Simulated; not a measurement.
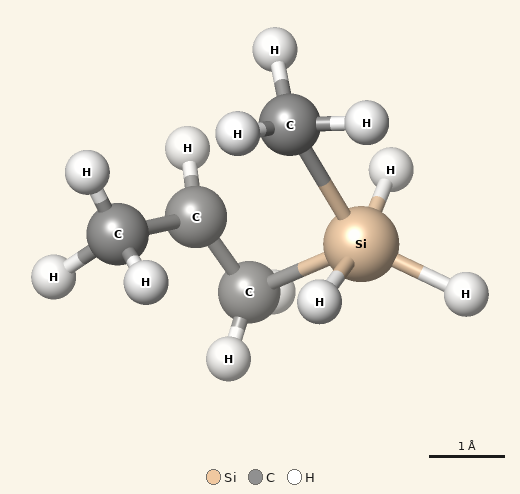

This is the input geometry for a saddle-point search of C$_{4}$H$_{12}$Si. The picture is a ball-and-stick view, seen from a free direction.

Level of theory: RKS PBE0-D4/def2-SVP.

Input
```yaml
crystal:
  periodic: [false, false, false]
  atoms:
    - {symbol: Si, position_ang: [-0.303175, -0.923441, 1.193133]}
    - {symbol: C, position_ang: [0.652759, 0.922321, 1.156482]}
    - {symbol: H, position_ang: [1.049757, -1.470591, 1.373812]}
    - {symbol: H, position_ang: [-0.936743, -1.859289, 2.265695]}
    - {symbol: H, position_ang: [-1.559217, -0.046100, 1.020004]}
    - {symbol: C, position_ang: [-0.270626, -1.338787, -0.760166]}
    - {symbol: C, position_ang: [0.312777, -0.090055, -0.862525]}
    - {symbol: C, position_ang: [-0.395504, 1.150828, -1.380873]}
    - {symbol: H, position_ang: [0.476782, 0.710254, 2.214606]}
    - {symbol: H, position_ang: [0.193570, 1.788949, 0.836054]}
    - {symbol: H, position_ang: [1.926563, 0.824735, 0.901084]}
    - {symbol: H, position_ang: [-1.193917, -1.342037, -1.099926]}
    - {symbol: H, position_ang: [0.258489, -2.323001, -0.935182]}
    - {symbol: H, position_ang: [1.443793, -0.164399, -1.008662]}
    - {symbol: H, position_ang: [0.167067, 1.954845, -1.380933]}
    - {symbol: H, position_ang: [-0.580973, 0.866800, -2.526800]}
    - {symbol: H, position_ang: [-1.310766, 1.231832, -0.918488]}
basis:
  gaussian: {orbitals: def2-SVP}
hamiltonian: {xc: pbe0, dispersion: d4}
saddle:
  f_tol: 0.05
  max_steps: 40
  mode_guess:
    - [-0.1870, -0.3388, 0.0258]
    - [0.0551, 0.0521, -0.3683]
    - [-0.0898, 0.1194, 0.1616]
    - [-0.1380, -0.2738, -0.0013]
    - [0.1317, -0.0029, 0.1954]
    - [-0.0155, 0.0130, 0.2010]
    - [0.0691, 0.1934, 0.3946]
    - [0.0166, 0.0171, 0.0368]
    - [-0.0925, -0.1907, -0.3661]
    - [0.0608, 0.1174, -0.1023]
    - [0.0921, 0.1145, -0.0868]
    - [0.0593, 0.0593, -0.0229]
    - [0.0040, 0.0818, -0.0455]
    - [0.0000, 0.0185, -0.0272]
    - [-0.0242, 0.0457, -0.0271]
    - [0.0605, -0.0689, 0.0471]
    - [-0.0023, 0.0428, -0.0147]
```

Command:
```bash
dft run in.yaml --threads 8 --pin off --events-out ev --progress --plain --max-ram 19148MiB
```

Question: What does the optimiser find from here?

Answer: The largest move after the best rigid fit is that of H9, 0.18 Å. By element the largest moves are H 0.18 Å, C 0.11 Å, Si 0.08 Å. Among the contacts that change: C2–H11 1.303 → 1.098 Å, C6–H12 0.984 → 1.096 Å, C8–H16 1.195 → 1.104 Å, C2–H10 1.032 → 1.097 Å. Among the angles between lasting bonds that change: Si1–C2–H9 74.7° → 84.6°, C7–C6–H13 125.3° → 116.6°, H9–C2–H10 113.1° → 105.7°. The energy falls by 42.4 kcal/mol in 10 geometry steps. Largest force component: 7 eV/Å at the start, 0.0037 eV/Å at the end.

The structure at the end:

```xyz
17

Si   -0.3530   -0.9816    1.1838
C     0.7387    0.8538    1.1491
H     1.0523   -1.5326    1.3875
H    -1.0104   -1.8552    2.2536
H    -1.5426   -0.0319    1.0284
C    -0.2916   -1.3507   -0.7443
C     0.3643   -0.0733   -0.8687
C    -0.3889    1.0717   -1.4444
H     0.6109    0.8295    2.2491
H     0.2690    1.7874    0.8168
H     1.8232    0.8412    0.9767
H    -1.3028   -1.4089   -1.1625
H     0.3206   -2.2360   -0.9395
H     1.4518   -0.0767   -0.9795
H     0.1580    2.0224   -1.3846
H    -0.6085    0.8614   -2.5055
H    -1.3604    1.1723   -0.9288
```

The end point in the same view:

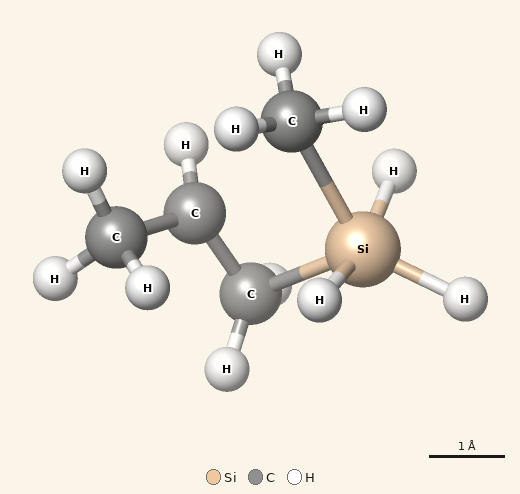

Cost: the run behind this (17 atoms in its input) took 2.1 min of wall time on 8 threads of Arm Neoverse V1. The host was shared, and the program was a development build.
